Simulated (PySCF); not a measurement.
**NEVPT2/SBKJC (core potential, avas labels Os 5d) run of C9H12F3Os− (SMILES C=[CH][Os-]([CH]=C)([CH]=C)([CH]=C)[C](F)(F)F)**

What is the energy difference between two shapes of C9H12F3Os− at NEVPT2/SBKJC (core potential, avas labels Os 5d)? The job is set up through a Python script.

The results are computed with PySCF 2.14.0.

4 further runs of the same task are left out: 1 that didn't finish, 3 set aside as unsound or not needed.

### Step 1. Starting point

C9H12F3Os− has 25 atoms, charge -1, and is taken as a singlet. SMILES: `C=[CH][Os-]([CH]=C)([CH]=C)([CH]=C)[C](F)(F)F`. The shape comes from GFN2-xTB, which is rough for such elements, and wasn't checked as a minimum. This is one conformer, not always the lowest.

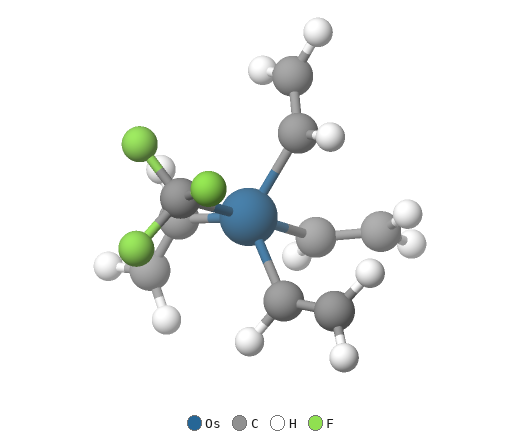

Viewed from a chosen angle; osmium blue, carbon grey, hydrogen white, fluorine green.

### Step 2. The energy at NEVPT2/SBKJC (core potential, avas labels Os 5d)

input.xyz reads:

```xyz
25

Os    -0.254260    -0.040980     0.225700
C      0.798240     0.064830    -1.579390
C      2.090560     0.296090    -1.786130
H      0.235190    -0.103640    -2.509940
H      2.789430     0.471920    -0.979500
H      2.543090     0.322540    -2.776820
C     -1.317710    -0.184660     2.030120
F     -0.508120    -0.262040     3.159510
F     -2.110960    -1.320680     2.155220
F     -2.201010     0.833970     2.366530
C      0.718330     1.639000     0.713050
C      0.437090     2.906550     0.458640
H      1.545120     1.400480     1.407310
H     -0.347440     3.187940    -0.231180
H      0.974410     3.736040     0.906220
C      0.666600    -1.814590     0.325430
C      1.849670    -2.120340     0.833450
H     -0.028060    -2.627510     0.045590
H      2.572170    -1.357010     1.090700
H      2.178100    -3.139950     1.006040
C     -1.931440     0.139250    -0.859960
C     -2.584850    -0.782940    -1.550040
H     -2.381260     1.141660    -0.743830
H     -2.176470    -1.773760    -1.704690
H     -3.556430    -0.612160    -2.002060
```

input.py reads:

```python
from pyscf import gto, mcscf, mrpt
from pyscf.mcscf import avas

molecule = gto.M(
    atom='input.xyz',
    charge=-1,
    basis='sbkjc',
    ecp={'Os': 'sbkjc', 'C': 'sbkjc', 'F': 'sbkjc'},
    verbose=3,
    max_memory=9920,
)

myscf = molecule.RHF()
myscf.max_cycle = 100
myscf.kernel()

ncas, nelecas, orbs = avas.avas(myscf, ['Os 5d'])
print('active space: %d electrons in %d orbitals' % (nelecas, ncas))
cas = mcscf.CASSCF(myscf, ncas, nelecas)
cas.fix_spin_(ss=0.0)
cas.natorb = True
cas.kernel(orbs)
e_pt2 = mrpt.NEVPT(cas).kernel()
e_final = cas.e_tot + e_pt2
print('E = %.10f Eh' % e_final)
dip = myscf.dip_moment()
pop, q = myscf.mulliken_pop()
```

Command:

```bash
$ OMP_NUM_THREADS=8 python input.py
```

What it wrote:

```text
converged SCF energy = -217.989146801923
active space: 10 electrons in 8 orbitals
CASSCF energy = -218.064127469907
CASCI E = -218.064127469907  E(CI) = -29.5265719098828  S^2 = 0.0000000
Sr    (-1)',   E = -0.01730176177652
Si    (+1)',   E = -0.00335857005447
Sijrs (0)  ,   E = -0.95099000381007
Sijr  (+1) ,   E = -0.02915873551095
Srsi  (-1) ,   E = -0.07034362942541
Srs   (-2) ,   E = -0.01008933144941
Sij   (+2) ,   E = -0.00262111607590
Sir   (0)' ,   E = -0.09640758011624
Nevpt2 Energy = -1.180270728218959
E = -219.2443981981 Eh

WARN: System has nonzero charge -1; the dipole moment is origin-dependent.
Location of origin: [0. 0. 0.]

Dipole moment(X, Y, Z, Debye):  1.91734,  0.23171, -3.61316
 ** Mulliken pop  **
pop of  0 Os 5s           2.01495
pop of  0 Os 6s           0.77688
pop of  0 Os 7s           0.15947
pop of  0 Os 8s           0.03716
pop of  0 Os 5px          1.98023
pop of  0 Os 5py          1.98160
pop of  0 Os 5pz          1.97334
pop of  0 Os 6px          0.40422
pop of  0 Os 6py          0.36036
pop of  0 Os 6pz          0.38859
pop of  0 Os 7px          0.10010
pop of  0 Os 7py          0.09943
pop of  0 Os 7pz          0.04777
pop of  0 Os 8px          0.04034
pop of  0 Os 8py          0.03648
pop of  0 Os 8pz          0.04852
pop of  0 Os 5dxy         0.59048
pop of  0 Os 5dyz         1.33684
pop of  0 Os 5dz^2        1.00824
pop of  0 Os 5dxz         0.71454
pop of  0 Os 5dx2-y2      0.90234
pop of  0 Os 6dxy         0.29491
pop of  0 Os 6dyz         0.44932
pop of  0 Os 6dz^2        0.39825
pop of  0 Os 6dxz         0.36498
pop of  0 Os 6dx2-y2      0.35904
pop of  0 Os 7dxy         0.11799
pop of  0 Os 7dyz         0.04079
pop of  0 Os 7dz^2        0.06246
pop of  0 Os 7dxz         0.13271
pop of  0 Os 7dx2-y2      0.14144
pop of  1 C 2s            1.17423
pop of  1 C 3s           -0.31732
pop of  1 C 2px           0.91535
pop of  1 C 2py           0.58785
pop of  1 C 2pz           0.92918
pop of  1 C 3px           0.01768
pop of  1 C 3py           0.25702
pop of  1 C 3pz           0.14625
pop of  2 C 2s            1.13783
pop of  2 C 3s           -0.05919
pop of  2 C 2px           0.92543
pop of  2 C 2py           0.77852
pop of  2 C 2pz           0.87910
pop of  2 C 3px           0.18154
pop of  2 C 3py           0.39244
pop of  2 C 3pz           0.19758
pop of  3 H 1s            0.46442
pop of  3 H 2s            0.46956
pop of  4 H 1s            0.46856
pop of  4 H 2s            0.44792
pop of  5 H 1s            0.46452
pop of  5 H 2s            0.41897
pop of  6 C 2s            1.13761
pop of  6 C 3s            0.22703
pop of  6 C 2px           0.65116
pop of  6 C 2py           0.54899
pop of  6 C 2pz           0.88837
pop of  6 C 3px           0.02348
pop of  6 C 3py          -0.00279
pop of  6 C 3pz           0.07602
pop of  7 F 2s            1.49533
pop of  7 F 3s            0.41641
pop of  7 F 2px           1.39682
pop of  7 F 2py           1.48769
pop of  7 F 2pz           1.28890
pop of  7 F 3px           0.40066
pop of  7 F 3py           0.47056
pop of  7 F 3pz           0.34087
pop of  8 F 2s            1.49540
pop of  8 F 3s            0.41643
pop of  8 F 2px           1.39008
pop of  8 F 2py           1.28824
pop of  8 F 2pz           1.49509
pop of  8 F 3px           0.40725
pop of  8 F 3py           0.34606
pop of  8 F 3pz           0.45763
pop of  9 F 2s            1.49533
pop of  9 F 3s            0.41704
pop of  9 F 2px           1.36460
pop of  9 F 2py           1.33249
pop of  9 F 2pz           1.47636
pop of  9 F 3px           0.39349
pop of  9 F 3py           0.36721
pop of  9 F 3pz           0.44894
pop of  10 C 2s           1.17024
pop of  10 C 3s          -0.36433
pop of  10 C 2px          0.80265
pop of  10 C 2py          0.95348
pop of  10 C 2pz          0.73192
pop of  10 C 3px          0.15240
pop of  10 C 3py          0.03519
pop of  10 C 3pz          0.17084
pop of  11 C 2s           1.13284
pop of  11 C 3s           0.01086
pop of  11 C 2px          0.84794
pop of  11 C 2py          0.91755
pop of  11 C 2pz          0.83205
pop of  11 C 3px          0.23663
pop of  11 C 3py          0.19595
pop of  11 C 3pz          0.27873
pop of  12 H 1s           0.45033
pop of  12 H 2s           0.44676
pop of  13 H 1s           0.46245
pop of  13 H 2s           0.42668
pop of  14 H 1s           0.46010
pop of  14 H 2s           0.41451
pop of  15 C 2s           1.17091
pop of  15 C 3s          -0.37483
pop of  15 C 2px          0.90844
pop of  15 C 2py          0.89722
pop of  15 C 2pz          0.68238
pop of  15 C 3px          0.04078
pop of  15 C 3py          0.07222
pop of  15 C 3pz          0.22109
pop of  16 C 2s           1.13281
pop of  16 C 3s           0.04370
pop of  16 C 2px          0.89913
pop of  16 C 2py          0.90394
pop of  16 C 2pz          0.79804
pop of  16 C 3px          0.19997
pop of  16 C 3py          0.18705
pop of  16 C 3pz          0.32783
pop of  17 H 1s           0.44955
pop of  17 H 2s           0.44213
pop of  18 H 1s           0.46251
pop of  18 H 2s           0.42406
pop of  19 H 1s           0.45970
pop of  19 H 2s           0.41322
pop of  20 C 2s           1.17116
pop of  20 C 3s          -0.35274
pop of  20 C 2px          0.85774
pop of  20 C 2py          0.89446
pop of  20 C 2pz          0.73750
pop of  20 C 3px          0.11842
pop of  20 C 3py          0.04605
pop of  20 C 3pz          0.19536
pop of  21 C 2s           1.13337
pop of  21 C 3s           0.03409
pop of  21 C 2px          0.88637
pop of  21 C 2py          0.90391
pop of  21 C 2pz          0.80649
pop of  21 C 3px          0.23872
pop of  21 C 3py          0.16289
pop of  21 C 3pz          0.31523
pop of  22 H 1s           0.44995
pop of  22 H 2s           0.43172
pop of  23 H 1s           0.46246
pop of  23 H 2s           0.42533
pop of  24 H 1s           0.46010
pop of  24 H 2s           0.41380
 ** Mulliken atomic charges  **
charge of    0Os =     -1.36379
charge of    1C =      0.28977
charge of    2C =     -0.43325
charge of    3H =      0.06602
charge of    4H =      0.08353
charge of    5H =      0.11652
charge of    6C =      0.45014
charge of    7F =     -0.29725
charge of    8F =     -0.29618
charge of    9F =     -0.29547
charge of   10C =      0.34761
charge of   11C =     -0.45254
charge of   12H =      0.10291
charge of   13H =      0.11086
charge of   14H =      0.12538
charge of   15C =      0.38179
charge of   16C =     -0.49247
charge of   17H =      0.10832
charge of   18H =      0.11343
charge of   19H =      0.12708
charge of   20C =      0.33206
charge of   21C =     -0.48107
charge of   22H =      0.11833
charge of   23H =      0.11221
charge of   24H =      0.12609
```

Run time: 2.1 min. Hardware: 8 threads of Intel Xeon 6975P-C (Granite Rapids), shared host; peak memory 1.3 GiB.

### Step 3. The distorted shape, same level

input.xyz reads:

```xyz
25

Os    -0.175672    -0.038973     0.233149
C      0.827144    -0.002657    -1.541901
C      2.109508     0.226002    -1.879115
H      0.162393     0.033095    -2.581294
H      2.791656     0.475037    -1.009412
H      2.494498     0.287026    -2.824901
C     -1.282613    -0.278564     2.105688
F     -0.418986    -0.265032     3.238264
F     -2.070495    -1.390421     2.260417
F     -2.251802     0.873630     2.331806
C      0.736158     1.618413     0.661035
C      0.364975     2.876683     0.410229
H      1.549011     1.413672     1.382201
H     -0.315934     3.187753    -0.263980
H      1.029466     3.686649     0.946880
C      0.672596    -1.808402     0.282643
C      1.838873    -2.142322     0.860181
H     -0.090257    -2.578833     0.053891
H      2.507381    -1.413599     1.109760
H      2.255913    -3.091203     0.950364
C     -1.906645     0.156929    -0.884001
C     -2.704859    -0.689905    -1.539859
H     -2.476261     1.202702    -0.764455
H     -2.176615    -1.770286    -1.650200
H     -3.600279    -0.680899    -2.070100
```

input.py reads:

```python
from pyscf import gto, scf, mcscf, mrpt
from pyscf.mcscf import avas

mol = gto.M(
    atom='input.xyz',
    ecp={'Os': 'sbkjc', 'C': 'sbkjc', 'F': 'sbkjc'},
    charge=-1,
    max_memory=9920,
    basis='sbkjc',
    verbose=3,
)

mf = scf.RHF(mol)
mf.max_cycle = 100
mf.kernel()

ncas, nelecas, orbs = avas.avas(mf, ['Os 5d'])
print('active space: %d electrons in %d orbitals' % (nelecas, ncas))
cas = mcscf.CASSCF(mf, ncas, nelecas)
cas.fix_spin_(ss=0.0)
cas.natorb = True
cas.kernel(orbs)
e_pt2 = mrpt.NEVPT(cas).kernel()
e_final = cas.e_tot + e_pt2
print(f'total energy: {e_final:.8f} hartree')
mf.analyze()
```

Command:

```bash
$ OMP_NUM_THREADS=8 python input.py
```

What it wrote:

```text
converged SCF energy = -217.913055300938
active space: 10 electrons in 8 orbitals
CASSCF energy = -217.986314392978
CASCI E = -217.986314392978  E(CI) = -29.5934509542562  S^2 = 0.0000000
Sr    (-1)',   E = -0.01719867218432
Si    (+1)',   E = -0.00357701407292
Sijrs (0)  ,   E = -0.97367539560239
Sijr  (+1) ,   E = -0.02962134485190
Srsi  (-1) ,   E = -0.07097656983458
Srs   (-2) ,   E = -0.01008837124095
Sij   (+2) ,   E = -0.00268441298535
Sir   (0)' ,   E = -0.09694551225684
Nevpt2 Energy = -1.204767293029237
total energy: -219.19108169 hartree
**** MO energy ****
MO #1   energy= -3.85329179007058  occ= 2
MO #2   energy= -2.19198640322606  occ= 2
MO #3   energy= -2.18648753935418  occ= 2
MO #4   energy= -2.16935287618384  occ= 2
MO #5   energy= -1.53892702212447  occ= 2
MO #6   energy= -1.4621224157474   occ= 2
MO #7   energy= -1.41266170295392  occ= 2
MO #8   energy= -0.919858445244378 occ= 2
MO #9   energy= -0.913059657157257 occ= 2
MO #10  energy= -0.902702223208055 occ= 2
MO #11  energy= -0.867131180509878 occ= 2
MO #12  energy= -0.777124333423875 occ= 2
MO #13  energy= -0.679395330948207 occ= 2
MO #14  energy= -0.665959652274259 occ= 2
MO #15  energy= -0.638782533507546 occ= 2
MO #16  energy= -0.607305880980667 occ= 2
MO #17  energy= -0.606414999033611 occ= 2
MO #18  energy= -0.600706981865846 occ= 2
MO #19  energy= -0.592528397665395 occ= 2
MO #20  energy= -0.523482792765331 occ= 2
MO #21  energy= -0.513011637126175 occ= 2
MO #22  energy= -0.502038651716379 occ= 2
MO #23  energy= -0.491194956715286 occ= 2
MO #24  energy= -0.488656476577342 occ= 2
MO #25  energy= -0.485128600731024 occ= 2
MO #26  energy= -0.474729221554505 occ= 2
MO #27  energy= -0.463832303517779 occ= 2
MO #28  energy= -0.459958518911534 occ= 2
MO #29  energy= -0.45631065831018  occ= 2
MO #30  energy= -0.454815034864757 occ= 2
MO #31  energy= -0.412446586613402 occ= 2
MO #32  energy= -0.388525632250786 occ= 2
MO #33  energy= -0.348851846573493 occ= 2
MO #34  energy= -0.344480888289982 occ= 2
MO #35  energy= -0.327484631798649 occ= 2
MO #36  energy= -0.319636323058589 occ= 2
MO #37  energy= -0.302669285261175 occ= 2
MO #38  energy= -0.293417733472439 occ= 2
MO #39  energy= -0.255126778960294 occ= 2
MO #40  energy= -0.211735168331787 occ= 2
MO #41  energy= -0.198238075020148 occ= 2
MO #42  energy= -0.192237822221196 occ= 2
MO #43  energy= -0.179357334642063 occ= 2
MO #44  energy= 0.195736806702957  occ= 0
MO #45  energy= 0.203223593900643  occ= 0
MO #46  energy= 0.256506008140739  occ= 0
MO #47  energy= 0.261630328340306  occ= 0
MO #48  energy= 0.268798268056901  occ= 0
MO #49  energy= 0.276354958883748  occ= 0
MO #50  energy= 0.286187039824233  occ= 0
MO #51  energy= 0.294734663786652  occ= 0
MO #52  energy= 0.301699655898511  occ= 0
MO #53  energy= 0.331106245493483  occ= 0
MO #54  energy= 0.36196211607847   occ= 0
MO #55  energy= 0.371200810516821  occ= 0
MO #56  energy= 0.376954820532891  occ= 0
MO #57  energy= 0.393471626266499  occ= 0
MO #58  energy= 0.403091341522228  occ= 0
MO #59  energy= 0.413296122057149  occ= 0
MO #60  energy= 0.417193846754176  occ= 0
MO #61  energy= 0.422690027294267  occ= 0
MO #62  energy= 0.425602281242604  occ= 0
MO #63  energy= 0.441302079201247  occ= 0
MO #64  energy= 0.461753718442014  occ= 0
MO #65  energy= 0.467408272914409  occ= 0
MO #66  energy= 0.477187204489355  occ= 0
MO #67  energy= 0.48374536410305   occ= 0
MO #68  energy= 0.494771512086328  occ= 0
MO #69  energy= 0.506334683653842  occ= 0
MO #70  energy= 0.517985166803709  occ= 0
MO #71  energy= 0.526323763205664  occ= 0
MO #72  energy= 0.544861156378432  occ= 0
MO #73  energy= 0.550621797975708  occ= 0
MO #74  energy= 0.568718230518922  occ= 0
MO #75  energy= 0.578153225777494  occ= 0
MO #76  energy= 0.587404606362489  occ= 0
MO #77  energy= 0.592412950546215  occ= 0
MO #78  energy= 0.603500177129372  occ= 0
MO #79  energy= 0.631693243612136  occ= 0
MO #80  energy= 0.639972360097337  occ= 0
MO #81  energy= 0.648926564681318  occ= 0
MO #82  energy= 0.66544534577171   occ= 0
MO #83  energy= 0.670875364486375  occ= 0
MO #84  energy= 0.67753126479195   occ= 0
MO #85  energy= 0.696631882235476  occ= 0
MO #86  energy= 0.715136296570182  occ= 0
MO #87  energy= 0.738616850531479  occ= 0
MO #88  energy= 0.749049516843423  occ= 0
MO #89  energy= 0.750638506803079  occ= 0
MO #90  energy= 0.772911108109998  occ= 0
MO #91  energy= 0.775997151434314  occ= 0
MO #92  energy= 0.789721561005903  occ= 0
MO #93  energy= 0.793220476694168  occ= 0
MO #94  energy= 0.808522298527392  occ= 0
MO #95  energy= 0.825503833851959  occ= 0
MO #96  energy= 0.846813870321639  occ= 0
MO #97  energy= 0.851025672697403  occ= 0
MO #98  energy= 0.877409620708824  occ= 0
MO #99  energy= 0.882892026351749  occ= 0
MO #100 energy= 0.911302819876248  occ= 0
MO #101 energy= 0.921792401615511  occ= 0
MO #102 energy= 0.928110681762554  occ= 0
MO #103 energy= 0.96163754974071   occ= 0
MO #104 energy= 0.976573626200502  occ= 0
MO #105 energy= 0.981952700834599  occ= 0
MO #106 energy= 1.0444709132411    occ= 0
MO #107 energy= 1.06519900283181   occ= 0
MO #108 energy= 1.09401743573056   occ= 0
MO #109 energy= 1.11690999983485   occ= 0
MO #110 energy= 1.15410733189444   occ= 0
MO #111 energy= 1.19198707063177   occ= 0
MO #112 energy= 1.194396815151     occ= 0
MO #113 energy= 1.21760087139676   occ= 0
MO #114 energy= 1.26233808767209   occ= 0
MO #115 energy= 1.32708758903976   occ= 0
MO #116 energy= 1.33220488849768   occ= 0
MO #117 energy= 1.35943157123311   occ= 0
MO #118 energy= 1.42067271492899   occ= 0
MO #119 energy= 1.44914413677278   occ= 0
MO #120 energy= 1.47317470496008   occ= 0
MO #121 energy= 1.48548019890946   occ= 0
MO #122 energy= 1.5085781929951    occ= 0
MO #123 energy= 1.54226812711864   occ= 0
MO #124 energy= 1.56213579220306   occ= 0
MO #125 energy= 1.59285089918381   occ= 0
MO #126 energy= 1.63239759344519   occ= 0
MO #127 energy= 1.65368575983324   occ= 0
MO #128 energy= 1.65720478977548   occ= 0
MO #129 energy= 1.68405093194506   occ= 0
MO #130 energy= 1.71339263582775   occ= 0
MO #131 energy= 1.71767619249279   occ= 0
MO #132 energy= 1.73457712585972   occ= 0
MO #133 energy= 1.81274634959084   occ= 0
MO #134 energy= 1.82695245853316   occ= 0
MO #135 energy= 1.86895296741491   occ= 0
MO #136 energy= 2.70692062393988   occ= 0
MO #137 energy= 2.86844050754353   occ= 0
MO #138 energy= 2.94939977456727   occ= 0
MO #139 energy= 3.03814346822319   occ= 0
MO #140 energy= 3.23261819857132   occ= 0
MO #141 energy= 3.65853572878068   occ= 0
MO #142 energy= 3.90523502366147   occ= 0
MO #143 energy= 4.03690289154468   occ= 0
MO #144 energy= 4.55382926464442   occ= 0
MO #145 energy= 4.82188389485738   occ= 0
MO #146 energy= 5.36527126503532   occ= 0
MO #147 energy= 6.30282129805734   occ= 0
MO #148 energy= 9.27637304640806   occ= 0
MO #149 energy= 9.72537293658891   occ= 0
MO #150 energy= 9.79573860942096   occ= 0
MO #151 energy= 36.6282445031397   occ= 0
 ** Mulliken atomic charges  **
charge of    0Os =      1.13049
charge of    1C =     -0.20816
charge of    2C =     -0.10733
charge of    3H =     -0.11417
charge of    4H =     -0.07519
charge of    5H =     -0.01953
charge of    6C =     -0.08299
charge of    7F =     -0.17698
charge of    8F =     -0.12898
charge of    9F =     -0.25734
charge of   10C =     -0.16238
charge of   11C =     -0.05702
charge of   12H =     -0.02459
charge of   13H =      0.01238
charge of   14H =     -0.06351
charge of   15C =     -0.15883
charge of   16C =     -0.10395
charge of   17H =     -0.02069
charge of   18H =     -0.00811
charge of   19H =     -0.01470
charge of   20C =     -0.15603
charge of   21C =     -0.04963
charge of   22H =     -0.05791
charge of   23H =     -0.09215
charge of   24H =     -0.00272

WARN: System has nonzero charge -1; the dipole moment is origin-dependent.
Location of origin: [0. 0. 0.]

Dipole moment(X, Y, Z, Debye):  2.63610,  0.03486, -3.59049
```

Wall time 3.4 min (8 threads of Intel Xeon 6975P-C (Granite Rapids), shared host); peak memory 1.3 GiB.

### Step 4. Summary of results

At NEVPT2/SBKJC (core potential, avas labels Os 5d):

| quantity | value |
| --- | --- |
| first shape: total energy | -219.24440 Eh |
| first shape: HOMO energy (Hartree–Fock orbitals) | -4.87 eV |
| first shape: LUMO energy (Hartree–Fock orbitals) | 5.46 eV |
| first shape: HOMO–LUMO gap (to an unbound level, set by the basis) | 10.33 eV |
| distorted shape: total energy | -219.19108 Eh |
| distorted shape: HOMO energy (Hartree–Fock orbitals) | -4.88 eV |
| distorted shape: LUMO energy (Hartree–Fock orbitals) | 5.33 eV |
| distorted shape: HOMO–LUMO gap (to an unbound level, set by the basis) | 10.21 eV |
| energy change with the atoms displaced | 1.451 eV |

**Reading.** With the atoms displaced the energy rises by 1.45 eV (140 kJ/mol). The first shape isn't relaxed at this level, so the change isn't measured from a minimum.
